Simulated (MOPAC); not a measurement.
# CH7SSbSi (SMILES SC[SiH2][SbH2]): a chain of runs

We compute a structure relaxation (singlet CH7SSbSi, PM3), then the harmonic vibrations (singlet CH7SSbSi, PM3), then the charge distribution (singlet CH7SSbSi, PM3), then a single-point energy (doublet CH7SSbSi+, PM3), then a geometry optimisation (doublet CH7SSbSi+, PM3) of CH7SSbSi. 

The results are computed with MOPAC 23.2.5.

7 further runs of the same task are left out: 7 set aside as unsound or not needed.

**1. The system as given**

CH7SSbSi has 11 atoms, charge 0, and is taken as a singlet. SMILES: `SC[SiH2][SbH2]`. All atoms were displaced at random from a relaxed shape. The run starts from this shape.

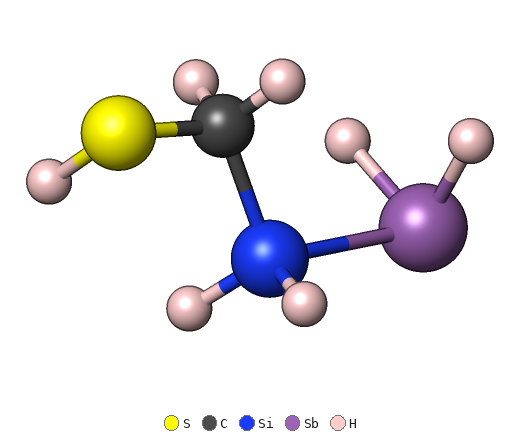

Viewed from a chosen angle; sulfur yellow, carbon dark grey, silicon blue, antimony purple, hydrogen pink.

**2. A geometry optimisation at PM3 (run 1)**

File ch7ssbsi.mop:

```
CYCLES=300 GNORM=0.01 CHARGE=0 BFGS PM3 AUX(PRECISION=9) THREADS=1
optimise of CH7SSbSi

S     -0.481179     2.502400     0.396908
C      0.342696     0.957538     0.179502
Si    -0.896076    -0.481653     0.138442
Sb     0.551830    -2.633664    -0.168283
H     -1.182323     2.447679    -0.881692
H      0.917299     1.026083    -0.763717
H      1.043399     0.860759     1.010232
H     -1.540089    -0.437746     1.473561
H     -1.739089    -0.259915    -0.921726
H      1.418186    -1.873345    -1.513200
H      1.579585    -2.107687     1.024755
```

Launch:

```
$ mopac ch7ssbsi.mop
```

ch7ssbsi.out:

```text
MOPAC v23.2.5
PM3 CALCULATION RESULTS
[...]
 *  GNORM      - EXIT WHEN GRADIENT NORM DROPS BELOW 0.010
[...]
           Empirical Formula: C H7 S Si Sb  =    11 atoms
      MOLECULAR POINT GROUP   :   C1
[...]
 CYCLE:     1 TIME:   0.004 TIME LEFT:  2.00D  GRAD.:    29.270 HEAT:  36.21971
[...]
 CYCLE:   228 TIME:   0.004 TIME LEFT:  2.00D  GRAD.:     0.043 HEAT:  33.72030
[...]
     SCF FIELD WAS ACHIEVED
[...]
          FINAL HEAT OF FORMATION =         33.72030 KCAL/MOL =     141.08574 KJ/MOL
          COSMO AREA              =        159.81 SQUARE ANGSTROMS
          COSMO VOLUME            =        161.24 CUBIC ANGSTROMS
          GRADIENT NORM           =          0.04318          =       0.01302 PER ATOM
          IONIZATION POTENTIAL    =          9.070292 EV
          HOMO LUMO ENERGIES (EV) =         -9.070 -1.675
          NO. OF FILLED LEVELS    =         13
          MOLECULAR WEIGHT        =        200.9618         POINT GROUP:  C1
[...]
 DIPOLE           X         Y         Z       TOTAL
 POINT-CHG.    -0.977    -1.440     0.006     1.740
 HYBRID         2.475     2.804    -1.029     3.879
 SUM            1.498     1.364    -1.023     2.270
[...]
 * JOB ENDED NORMALLY *
[...]
```

It took 0.67 s on 1 thread of Arm Neoverse N1, shared host.

Steps, from the record of the run:

| step | energy from the first frame kept (eV) | largest force (eV/Å) |
| --- | --- | --- |
| 0 | 0.0000 | 0.7650 |
| 10 | -0.0629 | 0.0693 |
| 20 | -0.0776 | 0.0135 |
| 30 | -0.0781 | 0.0111 |
| 40 | -0.0785 | 0.0059 |
| 50 | -0.0786 | 0.0054 |
| 60 | -0.0790 | 0.0211 |
| 70 | -0.0836 | 0.0196 |
| 80 | -0.0845 | 0.0430 |
| 90 | -0.0942 | 0.0266 |
| 100 | -0.0963 | 0.0912 |
| 110 | -0.1076 | 0.0219 |
| 120 | -0.1083 | 0.0030 |
| 130 | -0.1083 | 0.0011 |
| 140 | -0.1083 | 0.0103 |
| 150 | -0.1083 | 0.0034 |
| 160 | -0.1084 | 0.0049 |
| 170 | -0.1084 | 0.0013 |
| 180 | -0.1084 | 0.0008 |
| 190 | -0.1084 | 0.0013 |
| 200 | -0.1084 | 0.0013 |
| 210 | -0.1084 | 0.0010 |
| 220 | -0.1084 | 0.0010 |
| 227 | -0.1084 | 0.0010 |

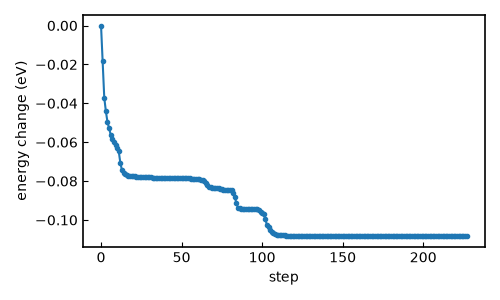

Energy along the run.

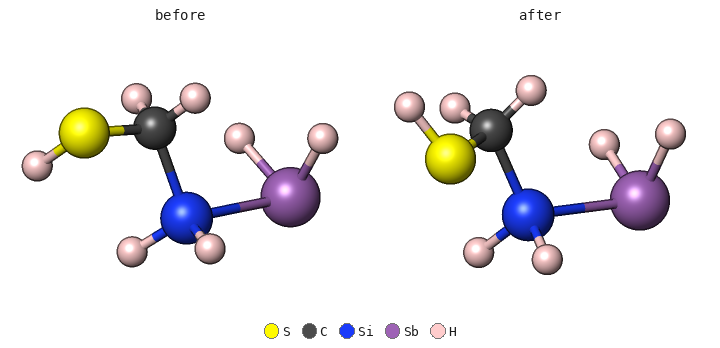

Before and after, at one scale.

After the run. Bond lengths: S1–C2 1.787 Å, C2–Si3 1.862 Å, Si3–Sb4 2.555 Å, S1–H5 1.307 Å, C2–H6 1.101 Å, C2–H7 1.102 Å, Si3–H8 1.497 Å, Si3–H9 1.491 Å, Sb4–H10 1.704 Å, Sb4–H11 1.704 Å. Some angles: S1–C2–Si3 99.0°, C2–Si3–Sb4 112.8°, S1–C2–H6 114.1°, S1–C2–H7 113.0°, Si3–C2–H6 112.3°, Si3–C2–H7 112.9°, C2–S1–H5 102.1°, C2–Si3–H8 111.0°, C2–Si3–H9 111.2°, Sb4–Si3–H8 105.6°.

**3. The harmonic vibrations at PM3 (run 2)**

File job.mop:

```
FORCE PRECISE THERMO(298,598,100) PM3 AUX(PRECISION=6) T=10M THREADS=1
CH7SSbSi frequencies
SC[SiH2][SbH2]
S -0.861722 1 2.169401 1 0.867962 1
C 0.246515 1 1.062851 1 0.006720 1
Si -0.841468 1 -0.447416 1 -0.054624 1
Sb 0.488468 1 -2.629050 1 -0.039714 1
H -0.304833 1 3.332540 1 0.657688 1
H 0.537422 1 1.409336 1 -0.996501 1
H 1.189843 1 0.890062 1 0.548674 1
H -1.735595 1 -0.513163 1 1.143632 1
H -1.656829 1 -0.472874 1 -1.302455 1
H 1.452432 1 -2.213244 1 -1.381758 1
H 1.654448 1 -2.057063 1 1.063590 1
```

Launch:

```
$ mopac job.mop
```

job.out:

```text
MOPAC v23.2.5
PM3 CALCULATION RESULTS
[...]
           Empirical Formula: C H7 S Si Sb  =    11 atoms
      MOLECULAR POINT GROUP   :   C1
[...]
 DIPOLE           X         Y         Z       TOTAL
 POINT-CHG.     0.284     1.715    -0.079     1.740
 HYBRID         0.294    -3.778     0.830     3.879
 SUM            0.578    -2.062     0.751     2.270
          GRADIENT NORM =   0.07766
[...]
          ZERO POINT ENERGY      40.876 KCAL/MOL
[...]
 FREQUENCY            23.93         C  2 -- Si 3         +23.3% (999.0%)      4.8%
[...]
 FREQUENCY            52.41         Sb 4 -- H 11         +25.3% (653.9%)      0.5%
[...]
 FREQUENCY          2693.22         Sb 4 -- H 11         +60.1% ( 77.7%)     99.5%
[...]
 FREQUENCY          2701.40         Sb 4 -- H 10         +60.2% ( 77.5%)     99.6%
[...]
 FREQUENCY          3037.80         C  2 -- H  7         +56.1% ( 77.5%)     97.5%
[...]
 FREQUENCY          3123.40         C  2 -- H  6         +57.3% ( 74.3%)     98.4%
[...]
           FORCE CONSTANT IN CARTESIAN COORDINATES (Millidynes/A)
    ATOM   CHEMICAL       X               Y               Z
   NUMBER   SYMBOL  FORCE CONSTANT  FORCE CONSTANT  FORCE CONSTANT
      1       S        3.896011        2.161660        0.401736
      2       C        5.193015        4.914332        7.100832
      3      Si        2.910644        3.492565        3.275190
      4      Sb        2.686099        4.136498        3.973541
      5       H        0.553809        1.472153        0.125932
      6       H        1.382146        1.513803        3.664141
      7       H        1.306993        1.530206        3.667335
      8       H        1.154273        0.709449        0.687184
      9       H        0.219562        0.503393        1.817985
     10       H        1.520352        1.617078        1.422750
[...]
 * JOB ENDED NORMALLY *
[...]
```

It took 0.49 s on 1 thread of Arm Neoverse N1, shared host.

**4. Energy and one-electron properties at PM3 (run 3)**

File input.mop:

```
PM3 SUPER 1SCF VECTORS DENSITY AUX(PRECISION=9) THREADS=1
CH7SSbSi

S -0.861722 1 2.169401 1 0.867962 1
C 0.246515 1 1.062851 1 0.006720 1
Si -0.841468 1 -0.447416 1 -0.054624 1
Sb 0.488468 1 -2.629050 1 -0.039714 1
H -0.304833 1 3.332540 1 0.657688 1
H 0.537422 1 1.409336 1 -0.996501 1
H 1.189843 1 0.890062 1 0.548674 1
H -1.735595 1 -0.513163 1 1.143632 1
H -1.656829 1 -0.472874 1 -1.302455 1
H 1.452432 1 -2.213244 1 -1.381758 1
H 1.654448 1 -2.057063 1 1.063590 1
```

Launch:

```
$ mopac input.mop
```

input.out:

```text
MOPAC v23.2.5
PM3 CALCULATION RESULTS
[...]
           Empirical Formula: C H7 S Si Sb  =    11 atoms
      MOLECULAR POINT GROUP   :   C1
[...]
     SCF FIELD WAS ACHIEVED
[...]
          FINAL HEAT OF FORMATION =         33.72030 KCAL/MOL =     141.08574 KJ/MOL
          COSMO AREA              =        159.81 SQUARE ANGSTROMS
          COSMO VOLUME            =        161.24 CUBIC ANGSTROMS
          IONIZATION POTENTIAL    =          9.070321 EV
          HOMO LUMO ENERGIES (EV) =         -9.070 -1.675
          NO. OF FILLED LEVELS    =         13
          MOLECULAR WEIGHT        =        200.9618         POINT GROUP:  C1
[...]
              NET ATOMIC CHARGES AND DIPOLE CONTRIBUTIONS
  ATOM NO.   TYPE          CHARGE      No. of ELECS.   s-Pop       p-Pop
    1          S           0.009552        5.9904     1.88884     4.10160
    2          C          -0.371332        4.3713     1.18305     3.18829
    3         Si           0.406875        3.5931     1.02146     2.57167
    4         Sb           0.138541        4.8615     1.92470     2.93676
    5          H          -0.022977        1.0230     1.02298
    6          H           0.096179        0.9038     0.90382
    7          H           0.095834        0.9042     0.90417
    8          H          -0.069784        1.0698     1.06978
    9          H          -0.098574        1.0986     1.09857
   10          H          -0.093632        1.0936     1.09363
   11          H          -0.090682        1.0907     1.09068
 DIPOLE           X         Y         Z       TOTAL
 POINT-CHG.    -0.977    -1.440     0.006     1.740
 HYBRID         2.475     2.804    -1.029     3.879
 SUM            1.498     1.364    -1.023     2.270
[...]
 * JOB ENDED NORMALLY *
[...]
```

Run time: 0.04 s. Hardware: 1 thread of Arm Neoverse N1, shared host.

Atomic charges (e):

| atom | program's own |
| --- | --- |
| S1 | +0.010 |
| C2 | -0.371 |
| Si3 | +0.407 |
| Sb4 | +0.139 |
| H5 | -0.023 |
| H6 | +0.096 |
| H7 | +0.096 |
| H8 | -0.070 |
| H9 | -0.099 |
| H10 | -0.094 |
| H11 | -0.091 |

**5. The doublet cation: the energy at PM3 (run 4)**

File calc.mop:

```
doublet charge=1 disp 1scf uhf pm3 aux(precision=9) threads=1
CH7SSbSi energy

S     -0.861722 +1     2.169401 +1     0.867962 +1
C      0.246515 +1     1.062851 +1     0.006720 +1
Si    -0.841468 +1    -0.447416 +1    -0.054624 +1
Sb     0.488468 +1    -2.629050 +1    -0.039714 +1
H     -0.304833 +1     3.332540 +1     0.657688 +1
H      0.537422 +1     1.409336 +1    -0.996501 +1
H      1.189843 +1     0.890062 +1     0.548674 +1
H     -1.735595 +1    -0.513163 +1     1.143632 +1
H     -1.656829 +1    -0.472874 +1    -1.302455 +1
H      1.452432 +1    -2.213244 +1    -1.381758 +1
H      1.654448 +1    -2.057063 +1     1.063590 +1
```

Launch:

```
$ mopac calc.mop
```

calc.out:

```text
MOPAC v23.2.5
PM3 CALCULATION RESULTS
[...]
           Empirical Formula: C H7 S Si Sb  =    11 atoms
      MOLECULAR POINT GROUP   :   C1
[...]
     SCF FIELD WAS ACHIEVED
[...]
                              SUM =        235.04852 KCAL/MOL = FINAL HEAT OF FORMATION
          TOTAL ENERGY            =       -626.27695 EV
          ELECTRONIC ENERGY       =      -1944.63276 EV
          CORE-CORE REPULSION     =       1318.35581 EV
          COSMO AREA              =        159.81 SQUARE ANGSTROMS
          COSMO VOLUME            =        161.24 CUBIC ANGSTROMS
          IONIZATION POTENTIAL    =         12.822749 EV
          ALPHA SOMO LUMO (EV)    =        -12.904 -6.202
          BETA  SOMO LUMO (EV)    =        -12.823 -8.284
          NO. OF ALPHA ELECTRONS  =         13
          NO. OF BETA  ELECTRONS  =         12
          MOLECULAR WEIGHT        =        200.9618         POINT GROUP:  C1
[...]
 DIPOLE           X         Y         Z       TOTAL
 POINT-CHG.    -3.428     9.415     2.378    10.298
 HYBRID         2.431     3.568    -1.137     4.465
 SUM           -0.996    12.983     1.241    13.080
[...]
                    (S**2)  =    0.778306
[...]
 * JOB ENDED NORMALLY *
[...]
```

It took 0.04 s on 1 thread of Arm Neoverse N1, shared host.

**6. The doublet cation: a geometry optimisation at PM3 (run 5)**

File job.mop:

```
PM3 CHARGE=1 CYCLES=200 GNORM=0.01 UHF DOUBLET AUX(PRECISION=6) T=10M THREADS=1
PM3 optimise

S     -0.861722 +1     2.169401 +1     0.867962 +1
C      0.246515 +1     1.062851 +1     0.006720 +1
Si    -0.841468 +1    -0.447416 +1    -0.054624 +1
Sb     0.488468 +1    -2.629050 +1    -0.039714 +1
H     -0.304833 +1     3.332540 +1     0.657688 +1
H      0.537422 +1     1.409336 +1    -0.996501 +1
H      1.189843 +1     0.890062 +1     0.548674 +1
H     -1.735595 +1    -0.513163 +1     1.143632 +1
H     -1.656829 +1    -0.472874 +1    -1.302455 +1
H      1.452432 +1    -2.213244 +1    -1.381758 +1
H      1.654448 +1    -2.057063 +1     1.063590 +1
```

Launch:

```
$ mopac job.mop
```

job.out:

```text
MOPAC v23.2.5
PM3 CALCULATION RESULTS
[...]
 *  GNORM      - EXIT WHEN GRADIENT NORM DROPS BELOW 0.010
[...]
           Empirical Formula: C H7 S Si Sb  =    11 atoms
      MOLECULAR POINT GROUP   :   C1
[...]
 CYCLE:     1 TIME:   0.008 TIME LEFT: 10.00M  GRAD.:    45.609 HEAT:  235.0485
[...]
 CYCLE:   167 TIME:   0.004 TIME LEFT:  9.99M  GRAD.:     0.088 HEAT:  221.5159
[...]
     SCF FIELD WAS ACHIEVED
[...]
          FINAL HEAT OF FORMATION =        221.51586 KCAL/MOL =     926.82234 KJ/MOL
          COSMO AREA              =        158.06 SQUARE ANGSTROMS
          COSMO VOLUME            =        160.01 CUBIC ANGSTROMS
          GRADIENT NORM           =          0.08846          =       0.02667 PER ATOM
          IONIZATION POTENTIAL    =         13.043963 EV
          ALPHA SOMO LUMO (EV)    =        -13.044 -5.966
          BETA  SOMO LUMO (EV)    =        -13.720 -7.646
          NO. OF ALPHA ELECTRONS  =         13
          NO. OF BETA  ELECTRONS  =         12
          MOLECULAR WEIGHT        =        200.9618         POINT GROUP:  C1
[...]
 DIPOLE           X         Y         Z       TOTAL
 POINT-CHG.    -2.868     5.235     1.216     6.092
 HYBRID         2.034     1.601    -1.547     3.016
 SUM           -0.834     6.836    -0.330     6.895
[...]
                    (S**2)  =    0.806384
[...]
 * JOB ENDED NORMALLY *
[...]
```

Wall time 0.53 s (1 thread of Arm Neoverse N1, shared host).

Steps, from the record of the run:

| step | energy from the first frame kept (eV) | largest force (eV/Å) |
| --- | --- | --- |
| 0 | 0.0000 | 1.2914 |
| 7 | -0.1490 | 0.5621 |
| 14 | -0.4471 | 0.4894 |
| 21 | -0.5078 | 0.1110 |
| 28 | -0.5343 | 0.1232 |
| 35 | -0.5645 | 0.0992 |
| 42 | -0.5785 | 0.0675 |
| 49 | -0.5836 | 0.0450 |
| 56 | -0.5858 | 0.0425 |
| 63 | -0.5866 | 0.0049 |
| 70 | -0.5867 | 0.0030 |
| 77 | -0.5867 | 0.0010 |
| 84 | -0.5867 | 0.0014 |
| 91 | -0.5867 | 0.0011 |
| 98 | -0.5867 | 0.0056 |
| 105 | -0.5867 | 0.0005 |
| 112 | -0.5868 | 0.0016 |
| 119 | -0.5868 | 0.0013 |
| 126 | -0.5868 | 0.0084 |
| 133 | -0.5868 | 0.0009 |
| 140 | -0.5868 | 0.0117 |
| 147 | -0.5868 | 0.0007 |
| 154 | -0.5868 | 0.0003 |
| 161 | -0.5868 | 0.0005 |
| 166 | -0.5868 | 0.0023 |

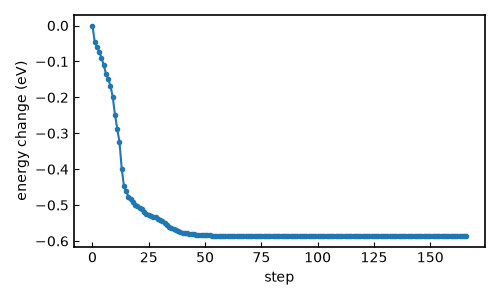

Energy along the run.

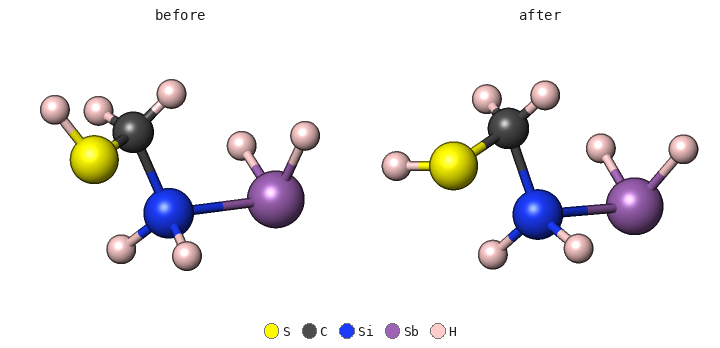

Before and after, at one scale.

After the run. Bond lengths: S1–C2 1.779 Å, C2–Si3 1.868 Å, Si3–Sb4 2.622 Å, S1–H5 1.304 Å, C2–H6 1.100 Å, C2–H7 1.104 Å, Si3–H8 1.480 Å, Si3–H9 1.477 Å, Sb4–H10 1.699 Å, Sb4–H11 1.699 Å. Some angles: S1–C2–Si3 86.8°, C2–Si3–Sb4 108.5°, S1–C2–H6 118.4°, S1–C2–H7 112.3°, Si3–C2–H6 117.5°, Si3–C2–H7 116.0°, C2–S1–H5 103.1°, C2–Si3–H8 117.1°, C2–Si3–H9 115.6°, Sb4–Si3–H8 94.8°.

**7. Results**

| quantity | value |
| --- | --- |
| run 1, PM3: dipole moment | 2.27 D |
| run 1, PM3: HOMO energy | -9.07 eV |
| run 1, PM3: LUMO energy | -1.68 eV |
| run 1, PM3: HOMO–LUMO gap | 7.40 eV |
| run 1, PM3: heat of formation | 33.7 kcal/mol |
| run 2, PM3: lowest harmonic wavenumber | 24 cm⁻¹ |
| run 2, PM3: highest harmonic wavenumber | 3123 cm⁻¹ |
| run 2, PM3: zero-point energy | 171.0 kJ/mol |
| doublet cation, run 4: total energy | -23.01525 Eh |
| doublet cation, run 4: HOMO energy (over α and β) | -12.82 eV |
| doublet cation, run 4: LUMO energy (over α and β) | -8.28 eV |
| doublet cation, run 4: heat of formation | 235.0 kcal/mol |
| doublet cation, run 4: ⟨S²⟩ | 0.778 |
| doublet cation, run 5: HOMO energy (over α and β) | -13.04 eV |
| doublet cation, run 5: LUMO energy (over α and β) | -7.65 eV |
| doublet cation, run 5: heat of formation | 221.5 kcal/mol |
| doublet cation, run 5: ⟨S²⟩ | 0.806 |
| vertical ionisation energy (to the doublet cation) | 8.730 eV |
| adiabatic ionisation energy (to the doublet cation, no zero-point term) | 8.144 eV |

What this shows: The vertical ionisation energy comes to 8.73 eV (842 kJ/mol). The adiabatic ionisation energy (to the doublet cation, no zero-point term) is 8.14 eV (786 kJ/mol). The optimisation (run 1, PM3) took 227 steps and changed the energy by -0.108 eV. All 27 modes (run 2, PM3) are real, though the softest (24 cm⁻¹) is within numerical noise. The optimisation (doublet cation, run 5) took 166 steps and changed the energy by -0.587 eV.
